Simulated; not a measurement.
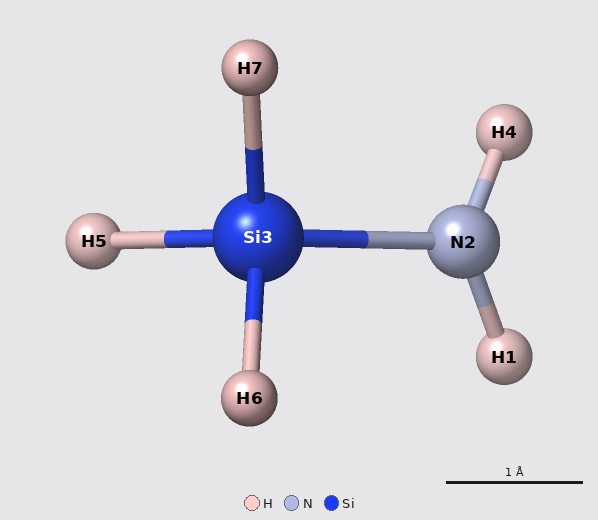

The computed structure is the end point of a PBE0-D4/def2-TZVP optimisation.

Describe the coordination of atom 3.

Answer. Si3 has 4 neighbours (N2 at 1.72, H5 at 1.49, H6 at 1.49, H7 at 1.49 Å); the arrangement is tetrahedral.

Cost: the PBE0-D4/def2-TZVP relaxation behind this (7 atoms in its input) took 5.5 s (wall time) on 4 threads of AMD EPYC 7R13. The host was shared, so the time is rough. The program was a development build.
